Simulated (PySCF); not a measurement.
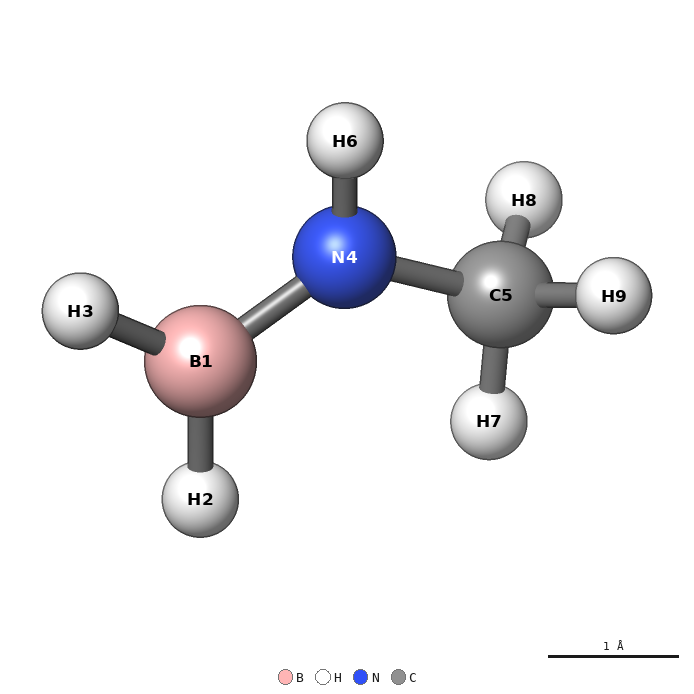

Orthographic view with a scale bar. The geometry was computed by an optimisation with PBE0-D4/def2-TZVP. No frequency run is at hand to confirm it as a minimum.

Write Cartesian coordinates in Å in the frame of the picture: x to the right, y up, z towards the viewer, origin at the mean of the atomic positions.

```xyz
9
CH6BN
B   -1.29  -0.41   0.41
H   -1.29  -1.47  -0.14
H   -2.22  -0.02   1.05
N   -0.17   0.40   0.29
C    1.04   0.11  -0.44
H   -0.17   1.30   0.75
H    0.95  -0.87  -0.90
H    1.22   0.85  -1.23
H    1.91   0.10   0.22
```

Time and hardware: the PBE0-D4/def2-TZVP relaxation behind this (9 atoms in its input) took 15 s of wall time on 4 threads of Arm Neoverse V2. The host was shared with other jobs.
